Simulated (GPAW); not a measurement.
# O K ELNES/XANES of CsLiMoO4 (F-43m) from DFT

Aim: the near-edge shape at the O K edge of CsLiMoO4 (F-43m), and what the core hole does to it.

Main program and level: GPAW 26.7.0; X-ray absorption from dipole matrix elements to empty bands, plane-wave PAW LDA.

### 1. Starting point

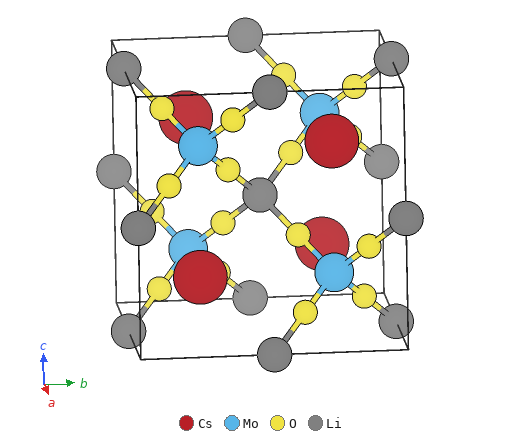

Start, viewed slightly off an axis; caesium red, molybdenum blue, oxygen yellow, lithium grey. This picture shows the conventional cell, with its axes. Some periodic images of atoms are drawn too.

Coordinates:

```cif
data_structure
_symmetry_space_group_name_H-M 'P 1'
_symmetry_Int_Tables_number 1
_cell_length_a 5.9341
_cell_length_b 5.9341
_cell_length_c 5.9341
_cell_angle_alpha 60.000
_cell_angle_beta 60.000
_cell_angle_gamma 60.000
_cell_volume 147.76
loop_
_atom_site_label
_atom_site_type_symbol
_atom_site_fract_x
_atom_site_fract_y
_atom_site_fract_z
_atom_site_occupancy
Cs1 Cs 0.25000 0.25000 0.25000 1
Mo2 Mo 0.75000 0.75000 0.75000 1
O3 O 0.62879 0.11363 0.62879 1
O4 O 0.11363 0.62879 0.62879 1
O5 O 0.62879 0.62879 0.62879 1
O6 O 0.62879 0.62879 0.11363 1
Li7 Li 0.50000 0.50000 0.50000 1
```

### 2. Ground state of the crystal

A plain self-consistent run shows whether there is a gap, which decides the set-up of the core-hole run.

File scf.py:

```python
import numpy as np
from ase import Atoms
from ase.parallel import parprint, paropen
from gpaw import GPAW, PW, FermiDirac, Mixer, MixerDif, setup_paths
from gpaw.test import gen
setup_paths.insert(0, '.')
gen('O', name='nch1s', xcname='LDA', corehole=(1, 0, 0), write_xml=True)
from gpaw.mpi import world
world.barrier()

atoms = Atoms('CsMoO4Li',
    cell=[[0, 4.19603097, 4.19603097],
     [4.19603097, 0, 4.19603097],
     [4.19603097, 4.19603097, 0]],
    scaled_positions=[[0.25, 0.25, 0.25],
     [0.75, 0.75, 0.75],
     [0.62878916, 0.11363252, 0.62878916],
     [0.11363252, 0.62878916, 0.62878916],
     [0.62878916, 0.62878916, 0.62878916],
     [0.62878916, 0.62878916, 0.11363252],
     [0.5, 0.5, 0.5]],
    pbc=True)
atoms.calc = calc = GPAW(legacy_gpaw=True, mode=PW(500, force_complex_dtype=True), xc='LDA', setups={2: 'nch1s'},
    kpts={'size': (5, 5, 5), 'gamma': True}, occupations=FermiDirac(0.05),
    charge=0, mixer=Mixer(0.1, 5, 50), maxiter=150,
    convergence={'density': 0.0001, 'eigenstates': 1e-6}, txt='scf.txt')
energy = atoms.get_potential_energy() + calc.get_reference_energy()
ef = calc.get_fermi_level()
out = dict(energy=energy, fermi=ef, forces=atoms.get_forces().tolist())
parprint(f'all-electron energy {energy:.4f} eV, Fermi level {ef:.4f} eV')
ev = np.array([[calc.get_eigenvalues(k, s) for k in range(len(calc.get_ibz_k_points()))] for s in range(calc.get_number_of_spins())])
out['homo'], out['lumo'], out['counts'] = ev[ev < ef].max(), ev[ev > ef].min(), sorted(set((ev < ef).sum((0, 2)).tolist()))
out['filled'] = (ev[:, 0] < ef).sum(1).tolist()
import json
with paropen('out.json', 'w') as f:
    json.dump(out, f)
```

The run is started by

```
$ OMP_NUM_THREADS=1 mpirun -n 4 gpaw python scf.py
```

Numbers of over 12 decimals in the logs are rounded to 6 here.

Output:

```text
Input parameters:
  convergence: {density: 0.0001,
                eigenstates: 1e-06}
  kpts: {gamma: True,
         size: (5, 5, 5)}
  maxiter: 150
  mixer: {backend: pulay,
          beta: 0.1,
          method: separate,
          nmaxold: 5,
          weight: 50}
  mode: {ecut: 500.0,
         force_complex_dtype: True,
         name: pw}
  occupations: {fixmagmom: False,
                name: fermi-dirac,
                width: 0.05}
  setups: {2: nch1s}

Initialize ...

[... PAW data sets ...]

Reference energy: -329965.319372  # eV

Spin-paired calculation

[... convergence settings ...]
Symmetries present (total): 6
  [... symmetry matrices ...]

125 k-points: 5 x 5 x 5 Monkhorst-Pack grid
19 k-points in the irreducible part of the Brillouin zone
       k-points in crystal coordinates                weights
   0:     0.00000000    0.00000000    0.00000000          1/125
   1:     0.00000000    0.20000000    0.00000000          2/125
   2:     0.00000000    0.40000000    0.00000000          2/125
   3:     0.20000000   -0.40000000    0.20000000          6/125
   4:     0.20000000    0.20000000    0.00000000          6/125
   5:     0.20000000    0.20000000    0.20000000          6/125
   6:     0.20000000    0.40000000    0.00000000          6/125
   7:     0.20000000    0.40000000    0.20000000          6/125
   8:     0.40000000   -0.20000000    0.00000000          6/125
   9:     0.40000000   -0.20000000    0.20000000         12/125
          ...
  18:     0.40000000    0.40000000    0.40000000          6/125

Wave functions: Plane wave expansion
  Cutoff energy: 500.000 eV
  Number of coefficients (min, max): 3719, 3768
  Pulay-stress correction: 0.000000 eV/Ang^3 (de/decut=0.000000)
  Using FFTW library
  Wavefunction extrapolation:
    Improved wavefunction reuse through dual PAW basis

Occupation numbers: Fermi-Dirac:
  width: 0.0500  # eV

Eigensolver
   Davidson(niter=2)

Densities:
  Coarse grid: 32*32*32 grid
  Fine grid: 64*64*64 grid
  Total Charge: 0.000000

Density mixing:
  Method: separate
  Backend: pulay
  Linear mixing parameter: 0.1
  old densities: 5
  Width of damping distribution: 1.1
  Damping of long wavelength oscillations: 50

[... Hamiltonian set-up ...]
Number of atoms: 7
Number of atomic orbitals: 38
Number of bands in calculation: 33
Number of valence electrons: 48
Bands to converge: occupied

... initialized

Initializing position-dependent things.

Density initialized from atomic densities
Creating initial wave functions:
  33 bands from LCAO basis set

                    Mo

                 O
          O  Li
            O
               O

       Cs

Atomic positions and initial magnetic moments

Positions:
   0 Cs     2.098015    2.098015    2.098015    ( 0.0000,  0.0000,  0.0000)
   1 Mo     6.294046    6.294046    6.294046    ( 0.0000,  0.0000,  0.0000)
   2 O      3.115224    5.276838    3.115224    ( 0.0000,  0.0000,  0.0000)
   3 O      5.276838    3.115224    3.115224    ( 0.0000,  0.0000,  0.0000)
   4 O      5.276838    5.276838    5.276838    ( 0.0000,  0.0000,  0.0000)
   5 O      3.115224    3.115224    5.276838    ( 0.0000,  0.0000,  0.0000)
   6 Li     4.196031    4.196031    4.196031    ( 0.0000,  0.0000,  0.0000)

Unit cell:
           periodic     x           y           z      points  spacing
  1. axis:    yes    0.000000    4.196031    4.196031    32     0.1514
  2. axis:    yes    4.196031    0.000000    4.196031    32     0.1514
  3. axis:    yes    4.196031    4.196031    0.000000    32     0.1514

  Lengths:   5.934084   5.934084   5.934084
  Angles:   60.000000  60.000000  60.000000

Effective grid spacing dv^(1/3) = 0.1652

iter:   1   -64.735308
iter:   2   -57.535225   -0.57  -0.87
iter:   3   -53.499169   -0.18  -1.01
iter:   4   -53.921327   -1.47  -1.37
iter:   5   -53.411549   -1.72  -1.29
iter:   6   -52.951962   -1.42  -1.55
iter:   7   -52.933418   -2.35  -2.03
iter:   8   -52.932667c  -3.06  -2.30
iter:   9   -52.939437c  -3.32  -2.62
iter:  10   -52.931763c  -3.32  -2.40
iter:  11   -52.931599c  -4.60  -3.23
iter:  12   -52.931607c  -5.91  -3.41
iter:  13   -52.931612c  -6.02c -3.49
iter:  14   -52.931594c  -5.90  -3.86
iter:  15   -52.931594c  -7.09c -4.27c

Converged after 15 iterations.

Dipole moment: (-4.184732, -4.184725, -4.184732) |e|*Ang

Energy contributions relative to reference atoms: (reference = -329965.319372)

Kinetic:        +15.856143
Potential:      -26.419797
External:        +0.000000
XC:             -41.645092
Entropy (-ST):   -0.000000
Local:           -0.722849
SIC:             +0.000000
--------------------------
Free energy:    -52.931594
Extrapolated:   -52.931594

Showing only first 2 kpts
 Kpt  Band  Eigenvalues  Occupancy
  0    22      0.28965    2.00000
  0    23      0.28966    2.00000
  0    24      4.75486    0.00000
  0    25      4.87249    0.00000

  1    22      0.16964    2.00000
  1    23      0.29144    2.00000
  1    24      4.93145    0.00000
  1    25      4.93145    0.00000

Fermi level: 1.55216

Gap: 4.397 eV
Transition (v -> c):
  (s=0, k=18, n=23, [0.40, 0.40, 0.40]) -> (s=0, k=16, n=24, [0.40, 0.40, 0.00])
Direct/indirect transitions are different
Direct gap: 4.465 eV
Transition at: (s=0, k=0, n=23, [0.00, 0.00, 0.00])

Forces in eV/Ang:
  0 Cs   -0.00001    0.00001   -0.00001
  1 Mo   -0.00001    0.00001   -0.00001
  2 O    -0.55896    0.55896   -0.55896
  3 O     0.55901   -0.55901   -0.55909
  4 O     0.55901    0.55909    0.55901
  5 O    -0.55909   -0.55901    0.55901
  6 Li    0.00000   -0.00000    0.00000
Scalar-relativistic atomic LDA calculation for O (Oxygen, Z=8)
Core hole in 1s state (1s occupation: 2.0)
300 radial gridpoints.
|------------------------------------------------|
|------------------------------------------------|
[... the atom generator's iteration count ...]

Energy contributions:
-------------------------
Kinetic:      +74.266897
XC:            -7.772280
Potential:   -141.018865
-------------------------
Total:        -74.524248

state      eigenvalue         ekin         rmax
-----------------------------------------------
1s^2.0 :   -18.772897    28.821965        0.130
2s^2.0 :    -0.872866     3.204810        0.874
2p^4.0 :    -0.337925     2.553337        0.813
-----------------------------------------------
(units: Bohr and Hartree)

Generating PAW setup
Kinetic energy of the core from tauc = 57.689706
Cutoffs:
rc(s)=1.300
rc(p)=1.130
rc(d)=1.170
rc(vbar)=1.300
rc(comp)=1.260
rc(nct)=1.300

Kinetic energy of the core states: 57.643930
Charge: 0.0
Core electrons: 2.0
Valence electrons: 6.0
Pseudo-core charge: 0.000776
Shape function alpha=6.299
Pseudo-electron charge 5.666261
state    eigenvalue         norm
--------------------------------
2s(2) :    -0.872866     1.079797
*s    :     0.127134
2p(4) :    -0.337925     0.876472
*p    :     0.662075
*d    :     0.000000
--------------------------------

Diagonalizing with gridspacing h=0.050

state   all-electron     PAW
-------------------------------
2s:      -0.872866    -0.873954
2p:      -0.337925    -0.341740
*d:                    0.050276
*f:                    0.077289
-------------------------------
all-electron energy -330018.2510 eV, Fermi level 1.5522 eV
```

Elapsed: 14 s, on 4 MPI ranks of Intel Xeon Platinum 8488C (Sapphire Rapids), shared host; peak memory 0.24 GiB.

The mesh shows a gap of 4.40 eV, so the hole is first treated in a charged cell, without the excited electron.

### 3. Spectrum without a core hole, O atom 3

This cheap baseline ignores the attraction of the hole: it shows the absorber's empty states as they are in the ground state. The data set with a hole of occupation 0 only carries the core orbital.

The absorber has 1 Mo at 1.76 Å and 1 Li at 1.87 Å (linear, site symmetry 3m).

File xas.py:

```python
import numpy as np
from ase import Atoms
from ase.parallel import parprint, paropen
from gpaw import GPAW, PW, FermiDirac, Mixer, MixerDif, setup_paths
from gpaw.test import gen
setup_paths.insert(0, '.')
gen('O', name='nch1s', xcname='LDA', corehole=(1, 0, 0), write_xml=True)
from gpaw.mpi import world
world.barrier()

atoms = Atoms('CsMoO4Li',
    cell=[[0, 4.19603097, 4.19603097],
     [4.19603097, 0, 4.19603097],
     [4.19603097, 4.19603097, 0]],
    scaled_positions=[[0.25, 0.25, 0.25],
     [0.75, 0.75, 0.75],
     [0.62878916, 0.11363252, 0.62878916],
     [0.11363252, 0.62878916, 0.62878916],
     [0.62878916, 0.62878916, 0.62878916],
     [0.62878916, 0.62878916, 0.11363252],
     [0.5, 0.5, 0.5]],
    pbc=True)
atoms.calc = calc = GPAW(legacy_gpaw=True, mode=PW(500, force_complex_dtype=True), xc='LDA', setups={2: 'nch1s'},
    kpts={'size': (5, 5, 5), 'gamma': True}, occupations=FermiDirac(0.02),
    charge=0, mixer=Mixer(0.1, 5, 50), maxiter=150,
    convergence={'density': 0.0001, 'eigenstates': 1e-6}, txt='scf.txt')
energy = atoms.get_potential_energy() + calc.get_reference_energy()
ef = calc.get_fermi_level()
out = dict(energy=energy, fermi=ef, forces=atoms.get_forces().tolist())
parprint(f'all-electron energy {energy:.4f} eV, Fermi level {ef:.4f} eV')
ev = np.array([[calc.get_eigenvalues(k, s) for k in range(len(calc.get_ibz_k_points()))] for s in range(calc.get_number_of_spins())])
out['homo'], out['lumo'], out['counts'] = ev[ev < ef].max(), ev[ev > ef].min(), sorted(set((ev < ef).sum((0, 2)).tolist()))
out['filled'] = (ev[:, 0] < ef).sum(1).tolist()

from ase.units import Ha
from gpaw.xas import dipole_matrix_elements
nb = int(calc.get_number_of_electrons() / 2) + 96
top, nb = nb, nb + 8 + nb // 12
nscf = calc.fixed_density(kpts={'size': (5, 5, 5), 'gamma': True}, nbands=nb,
    convergence={'bands': top, 'eigenstates': 5e-3}, maxiter=60, txt='nscf.txt')
cell = atoms.cell.array
ops = [cell.T @ U.T @ np.linalg.inv(cell.T) for U in nscf.wfs.kd.symmetry.op_scc]
filled = [24]  # bands filled in the ground state, by spin
E = np.arange(-25, 34, 0.1)
fwhm = np.interp(E, [4, 25], [0.9, 3.5])
Y, X, zero, highest = 0, 0, 1e9, 1e9
for spin in range(nscf.get_number_of_spins()):
    wfs = nscf.wfs
    mine = wfs.bd.get_slice()  # this rank's bands
    A = dipole_matrix_elements(wfs.setups[2])
    eps = np.zeros((wfs.kd.nibzkpts, nb))
    d = np.zeros((3, A.shape[1], wfs.kd.nibzkpts, nb), complex)
    for kpt in wfs.kpt_u:
        if kpt.s == spin and 2 in kpt.P_ani:
            eps[kpt.k, mine] = kpt.eps_n * Ha
            d[:, :, kpt.k, mine] = (kpt.weight * wfs.nspins / 2) ** 0.5 * np.inner(A, kpt.P_ani[2])
    world.sum(eps)
    world.sum(d)
    T = np.einsum('amkn,bmkn->abkn', d, d.conj()).real
    T = sum(np.einsum('ai,ijkn,bj->abkn', R, T, R) for R in ops) / len(ops)
    empty = np.ones_like(eps, bool) & (np.arange(nb) >= filled[spin])
    zero, highest = min(zero, eps[empty].min()), min(highest, eps[:, top - 1].min())
    lines = [(eps, T, empty)] if spin == 0 else lines + [(eps, T, empty)]
for eps, T, empty in lines:
    f = np.einsum('aakn->akn', T).reshape(3, -1)
    x = eps.ravel() - zero
    w = np.interp(x, E, fwhm) / 2.35482
    g = np.exp(-0.5 * ((E[:, None] - x) / w) ** 2) / (w * (2 * np.pi) ** 0.5)
    Y = Y + (f * empty.ravel()) @ g.T
    X = X + (f * ~empty.ravel()) @ g.T
out.update(E=E.round(2).tolist(), xas=Y.tolist(), xes=X.tolist(), zero=zero, valid=highest - zero, nk=len(eps), nb=nb)
for i in range(0, len(E), 10):
    parprint(f'{E[i]:7.2f}', *(f'{v:10.3e}' for v in Y[:, i]))
import json
with paropen('out.json', 'w') as f:
    json.dump(out, f)
```

The run is started by

```
$ OMP_NUM_THREADS=1 mpirun -n 4 gpaw python xas.py
```

Output:

```text
Input parameters:
  convergence: {density: 0.0001,
                eigenstates: 1e-06}
  kpts: {gamma: True,
         size: (5, 5, 5)}
  maxiter: 150
  mixer: {backend: pulay,
          beta: 0.1,
          method: separate,
          nmaxold: 5,
          weight: 50}
  mode: {ecut: 500.0,
         force_complex_dtype: True,
         name: pw}
  occupations: {fixmagmom: False,
                name: fermi-dirac,
[...]
*p    :     0.662075
*d    :     0.000000
--------------------------------

Diagonalizing with gridspacing h=0.050

state   all-electron     PAW
-------------------------------
2s:      -0.872866    -0.873954
2p:      -0.337925    -0.341740
*d:                    0.050276
*f:                    0.077289
-------------------------------
all-electron energy -330018.2510 eV, Fermi level 0.9522 eV
[...]
32.00  5.803e-05  5.803e-05  5.803e-05
  33.00  5.730e-05  5.730e-05  5.730e-05
[key lines of the parts left out:]
Converged after 15 iterations.
Dipole moment: (-4.184732, -4.184725, -4.184732) |e|*Ang
Free energy:    -52.931594
Fermi level: 0.95216
```

Elapsed: 38 s, on 4 MPI ranks; peak memory 0.36 GiB; 2.5 min of CPU time.

The O K spectrum, O atom 3, no core hole (energy from the lowest empty level; intensity scaled to a mean of 1 over the first 20 eV):

```tsv
E (eV)	intensity
-2.0	0.00
-0.5	0.36
1.0	1.24
2.5	2.60
4.0	1.08
5.5	0.56
7.0	0.75
8.5	0.75
10.0	1.07
11.5	0.94
13.0	0.80
14.5	0.75
16.0	0.66
17.5	0.73
19.0	0.67
20.5	0.64
22.0	0.66
23.5	0.67
25.0	0.67
26.5	0.70
28.0	0.77
29.5	0.78
31.0	0.69
```

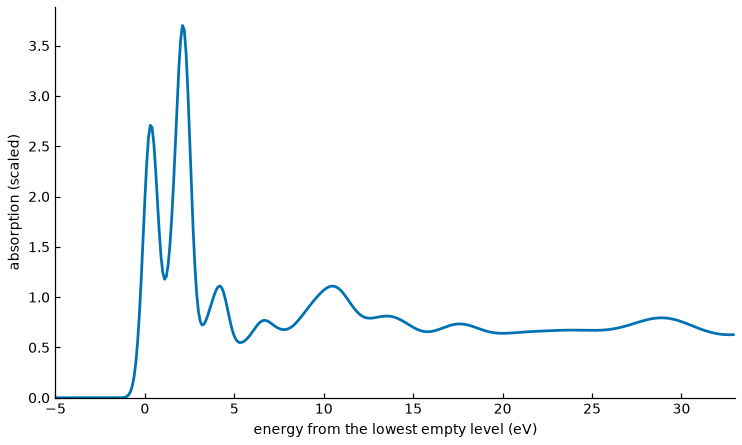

The O K edge, O atom 3, no core hole: main maxima at 0.3, 2.1 and 4.2 eV.

Main maxima below 24 eV (height): 0.3 eV (2.71), 2.1 eV (3.70), 4.2 eV (1.11), 6.7 eV (0.77), 10.5 eV (1.11) and 17.6 eV (0.73). A K edge sees empty p states; the first features are O p mixed into the empty d states of the Mo neighbours, and the broad ones above probably into the cations' higher empty bands.

The same matrix elements for filled bands give the O K emission of O atom 3 (ground-state approximation; energy from the lowest empty level, largest value 1):

```tsv
E (eV)	emission
-24.0	0.00
-22.5	0.00
-21.0	0.00
-19.5	0.01
-18.0	0.00
-16.5	0.00
-15.0	0.00
-13.5	0.00
-12.0	0.00
-10.5	0.01
-9.0	0.00
-7.5	0.66
-6.0	0.35
-4.5	0.77
-3.0	0.00
-1.5	0.00
0.0	0.00
1.5	0.00
3.0	0.00
```

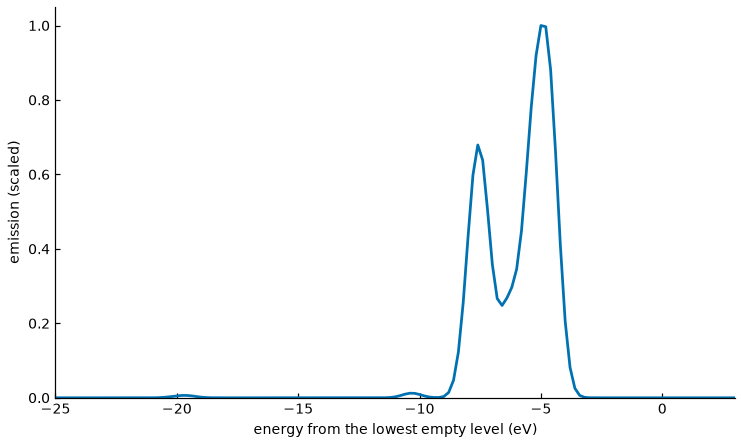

X-ray emission from the filled bands.

Emission maxima: -7.6 eV (0.68) and -5.0 eV (1.00).

### 4. Cell without a hole, the energy reference

The photon energy needs a difference of total energies, so the cell and mesh of the coming hole run are first run without a hole.

Changes to scf.py since step 2:

```diff
@@ -23,3 +23,3 @@
 atoms.calc = calc = GPAW(legacy_gpaw=True, mode=PW(500, force_complex_dtype=True), xc='LDA', setups={2: 'nch1s'},
-    kpts={'size': (5, 5, 5), 'gamma': True}, occupations=FermiDirac(0.05),
+    kpts={'size': (4, 4, 4), 'gamma': True}, occupations=FermiDirac(0.02),
     charge=0, mixer=Mixer(0.1, 5, 50), maxiter=150,
```

The run is started by

```
$ OMP_NUM_THREADS=1 mpirun -n 4 gpaw python scf.py
```

Output:

```text
Input parameters:
  convergence: {density: 0.0001,
                eigenstates: 1e-06}
  kpts: {gamma: True,
         size: (4, 4, 4)}
  maxiter: 150
  mixer: {backend: pulay,
          beta: 0.1,
          method: separate,
          nmaxold: 5,
          weight: 50}
  mode: {ecut: 500.0,
         force_complex_dtype: True,
         name: pw}
  occupations: {fixmagmom: False,
                name: fermi-dirac,
[...]
2s(2) :    -0.872866     1.079797
*s    :     0.127134
2p(4) :    -0.337925     0.876472
*p    :     0.662075
*d    :     0.000000
--------------------------------

Diagonalizing with gridspacing h=0.050

state   all-electron     PAW
-------------------------------
2s:      -0.872866    -0.873954
2p:      -0.337925    -0.341740
*d:                    0.050276
*f:                    0.077289
-------------------------------
all-electron energy -330018.2475 eV, Fermi level 0.9532 eV
[key lines of the parts left out:]
Converged after 15 iterations.
Dipole moment: (-4.184735, -4.184726, -4.184735) |e|*Ang
Free energy:    -52.928118
Fermi level: 0.95319
```

Elapsed: 12 s, on 4 MPI ranks; peak memory 0.24 GiB.

Reference energy: -330018.247 eV with the cores included.

(Part 1 of 2 ends here.)

[Banner, clock and machine lines of the logs are left out without a mark of their own.]

[Logs are printed without paths, hosts, clocks, repeated set-up lines and the standing remarks that a program may print on its own settings, such as how far it seeks lower states.]

[Hosts, paths, dates, database ids (printed as entryN), source tags and the programs' standing remarks are cut or masked in the printed files.]

[Lists of maxima count a maximum above −3 eV only where it reaches 4 % of the highest in the window and stands out from its surroundings by 2 % of it (1.5 % where it reaches 55 %); shoulders and weaker maxima are passed over, and of the rest the first, up to two pre-edge ones and the few strongest are named.]
